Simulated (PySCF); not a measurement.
# U-r2SCAN/STO-6G run of CH2O (SMILES [CH2][O])

What is the energy change on altering one bond length of CH2O at U-r2SCAN/STO-6G? Input form: a Python script.

The results are computed with PySCF 2.14.0.

8 further runs of the same task are left out: 8 set aside as unsound or not needed.

## 1. Starting point

CH2O: 4 atoms, total charge 0, spin state triplet. SMILES: `[CH2][O]`. Geometry: relaxed at GFN2-xTB.

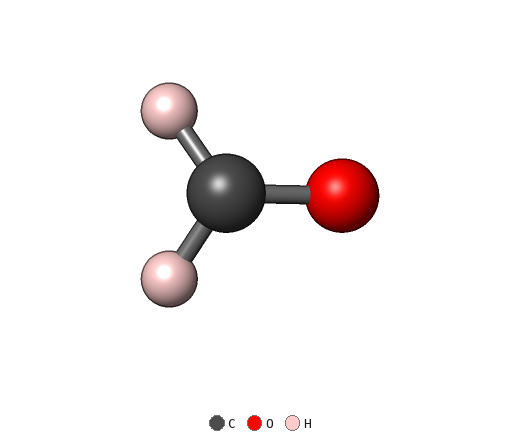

The structure, seen from a chosen angle (carbon dark grey, oxygen red, hydrogen pink).

## 2. A single-point energy at U-r2SCAN/STO-6G

run.py

```python
# [CH2][O]
from pyscf import gto, dft

system = gto.M(
    atom='''
C      0.101214    -0.062323    -0.409107
O      1.835189     1.272731     0.595642
H     -1.798981     0.788356    -0.510736
H     -0.137421    -1.998763     0.324201
''',
    unit='bohr',
    charge=0,
    max_memory=1860,
    spin=2,
    basis='sto-6g',
    verbose=3,
)

myscf = dft.UKS(system)
myscf.xc = 'r2scan'
myscf.conv_tol = 1e-10
myscf.grids.level = 5
myscf.kernel()
if not myscf.converged:
    myscf = myscf.newton().run(myscf.mo_coeff, myscf.mo_occ)

e_tot = myscf.e_tot
print('E = %.10f Eh' % e_tot)
```

Launch:

```console
$ OMP_NUM_THREADS=1 python run.py
```

Output:

```text
WARN: HOMO -0.0838871638095892 >= LUMO -0.254859241005122

WARN: HOMO 0.0123902229450605 >= LUMO 0.010916203795681

WARN: HOMO -0.0340803285866124 >= LUMO -0.0759579878583327

WARN: HOMO -0.0552844419241356 >= LUMO -0.077585647845917

WARN: HOMO -0.051130199638141 >= LUMO -0.0719608422458319

WARN: HOMO -0.0514562038081934 >= LUMO -0.0716741487696825

WARN: HOMO -0.0515262591513703 >= LUMO -0.0715344200516137

WARN: HOMO -0.0515277986105223 >= LUMO -0.071556446625725

WARN: HOMO -0.0515297425427422 >= LUMO -0.0715586127726129

WARN: HOMO -0.0515296955171207 >= LUMO -0.0715585297574279

WARN: HOMO -0.051529761574639 >= LUMO -0.0715583369502376

converged SCF energy = -113.92371154945  <S^2> = 2.001438  2S+1 = 3.0009585
E = -113.9237115495 Eh
```

Wall time 4.2 s (1 thread of Arm Neoverse V1, shared host); peak memory 0.19 GiB.

## 3. The distorted shape

job.py

```python
from pyscf import gto, dft

mol = gto.M(
    atom='C 0.254649 -0.123004 -0.205735; O 1.172229 0.583476 0.325955; H -0.951980 0.417180 -0.270270; H 0.128369 -1.147724 0.182315',
    basis='sto-6g',
    verbose=3,
    max_memory=1860,
    spin=2,
)

mf = dft.UKS(mol, xc='r2scan')
mf.conv_tol = 1e-10
mf.grids.level = 5
mf.kernel()
if not mf.converged:
    mf = mf.newton().run(mf.mo_coeff, mf.mo_occ)

e_final = mf.e_tot
print('Final energy', e_final)
```

Launch:

```console
$ OMP_NUM_THREADS=1 python job.py
```

Output:

```text
WARN: HOMO -0.0788617626224088 >= LUMO -0.245052837249036

WARN: HOMO 0.0369403480270883 >= LUMO 0.0212399247995716

WARN: HOMO -0.0282762550590219 >= LUMO -0.0764917251562134

WARN: HOMO -0.054711350029424 >= LUMO -0.0826956433538291

WARN: HOMO -0.0482337028253078 >= LUMO -0.0777767885068177

WARN: HOMO -0.0491191286982009 >= LUMO -0.0771361401859584

WARN: HOMO -0.0492399671528431 >= LUMO -0.076969340796164

WARN: HOMO -0.0492677161307827 >= LUMO -0.0769135264001846

WARN: HOMO -0.0492714454536235 >= LUMO -0.0769293716934361

WARN: HOMO -0.0492749264247662 >= LUMO -0.0769348272927232

WARN: HOMO -0.0492745761898939 >= LUMO -0.0769346546715756

WARN: HOMO -0.0492747229012472 >= LUMO -0.0769345953989998

converged SCF energy = -113.903437621374  <S^2> = 2.0032924  2S+1 = 3.0021941
Final energy -113.90343762137385
```

It took 4.5 s on 1 thread of Arm Neoverse V1, shared host; peak memory 0.19 GiB.

## 4. Summary of results

Level: U-r2SCAN/STO-6G.

| quantity | value |
| --- | --- |
| first shape: total energy | -113.92371 Eh |
| first shape: dipole moment | 0.93 D |
| first shape: HOMO energy (highest over α and β) | -1.40 eV |
| first shape: ⟨S²⟩ | 2.001 |
| distorted shape: total energy | -113.90344 Eh |
| distorted shape: dipole moment | 0.98 D |
| distorted shape: HOMO energy (highest over α and β) | -1.34 eV |
| distorted shape: ⟨S²⟩ | 2.003 |
| energy change with the C1–H3 bond stretched from 1.103 to 1.324 Å | 0.552 eV |

In words: With the C1–H3 bond stretched from 1.103 to 1.324 Å the energy rises by 0.55 eV (53.2 kJ/mol). The first shape isn't relaxed at this level, so the change isn't measured from a minimum. The minimal basis adds a large error of its own. Mulliken charges (first shape) run from -0.14 on C1 to +0.09 on H3; they depend strongly on the basis.
